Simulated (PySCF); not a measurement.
**C$_{3}$H$_{6}$BNO$_{2}$ (SMILES COB(C#N)OC): density, localisation and related maps**

```xyz
13

C    -2.4473   -0.2373    0.0428
O    -1.1817   -0.8404    0.1511
B    -0.0092   -0.1811    0.1299
C     0.0626    1.3733   -0.0240
N     0.1166    2.5136   -0.1396
O     1.0993   -0.9341    0.2460
C     2.4153   -0.4386    0.2505
H    -2.9573   -0.6540   -0.8288
H    -3.0238   -0.4771    0.9393
H    -2.3791    0.8490   -0.0632
H     2.9848   -0.9726   -0.5136
H     2.8611   -0.6356    1.2287
H     2.4543    0.6355    0.0487
```

Geometry: GFN2-xTB.

These are results of PySCF, PBE0/pcSseg-1, SCF density, gas phase, non-relativistic, not measurements.

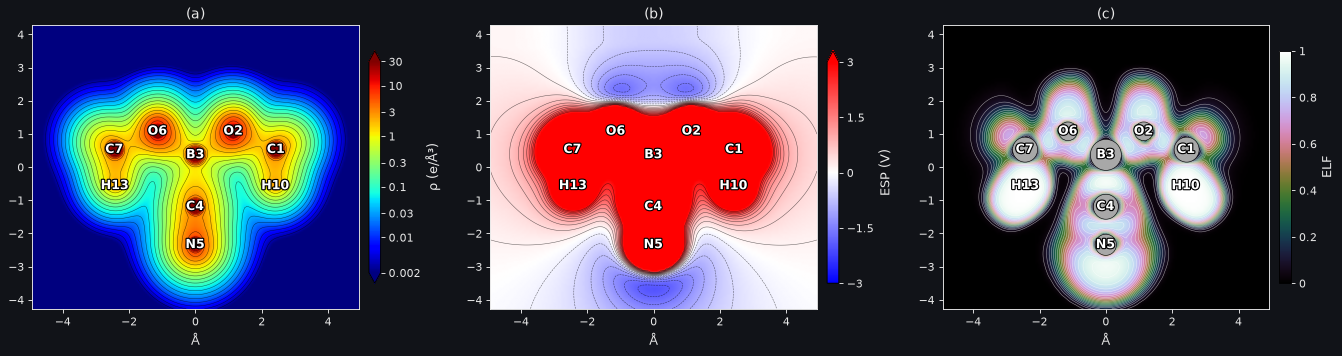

Figure 1. (a) total electron density; (b) molecular electrostatic potential; (c) ELF on the plane of atoms O2, B3 and O6. Grey discs cover the atomic cores in the ELF map.

Question: What does the map show?

Answer: Atoms in the plane: C, O, B, N and H. C–N (1.15 Å): ρ is about 3.6 e/Å³ halfway; the ELF peaks at about 0.85 between the atoms: a short, multiple covalent bond. B–O (1.35 Å): the density is about 2.2 e/Å³ at the midpoint; the ELF peaks at about 0.90 between the atoms: a polar covalent bond. C–O (1.41 Å): ρ is about 2 e/Å³ halfway, with its minimum of 1.7 e/Å³ about 0.5 Å from C; the ELF peaks at about 0.90 between the atoms; a polar covalent bond. C–B (1.56 Å): ρ is about 1.4 e/Å³ halfway; the ELF peaks at about 1 between the atoms; a shared electron pair. C–H (1.09 Å): ρ at the midpoint is about 2.1 e/Å³; the ELF climbs to about 1 towards the hydrogen, as it does in any bond to H (a covalent bond by its length). The ELF also peaks beside N5, O6 and O2, away from the bonds: lone-pair regions. In this plane, outside the dense part of the molecule, the potential is most negative (−2.0 V) near N5.

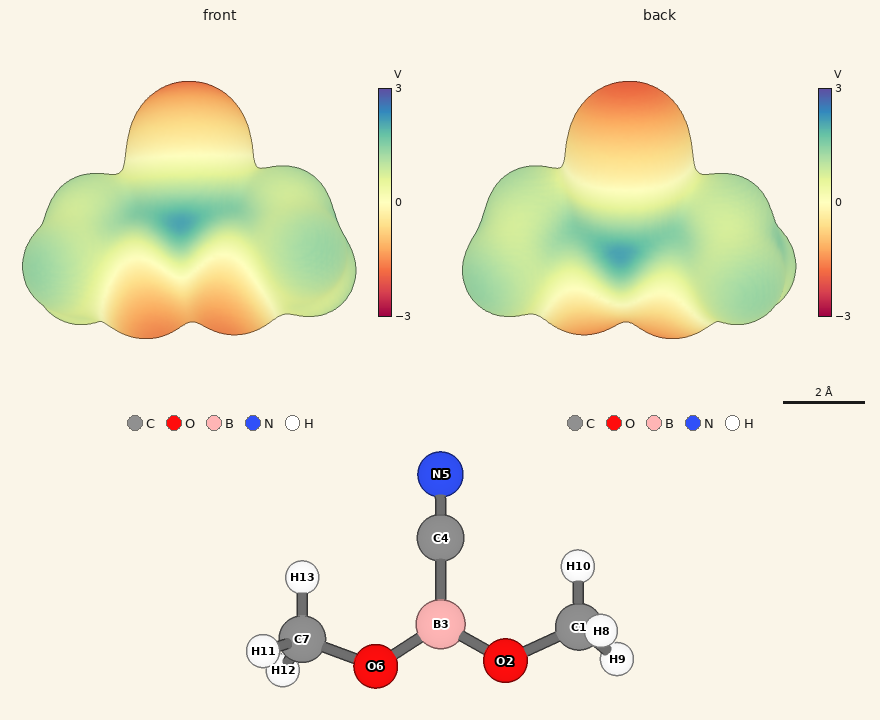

Figure 2. The electrostatic potential painted on the density surface at 0.004 e/bohr³, seen from the front and from behind; the colour scale runs from red (negative) to blue (positive). The bare structure is drawn below in the same view.

Question: Which sites attract a positive test charge, and which a negative one?

Answer: A positive charge is drawn to the negative regions and a negative charge to the positive ones. The most negative region (about −1.8 V, or −42 kcal/mol for a unit charge) lies over N5, the most positive (about +2.0 V, or +46 kcal/mol for a unit charge) over B3. N5 is a likely acceptor of a hydrogen bond.

Question: How polar is the molecule by this calculation?

Answer: Its dipole moment is 1.29 D.

The PBE0/pcSseg-1 NMR shielding run behind this (13 atoms in its input) took 37 s of wall time on one thread of Arm Neoverse N1, with a peak memory of 0.7 GiB. The host was shared with other jobs, which can slow a run.
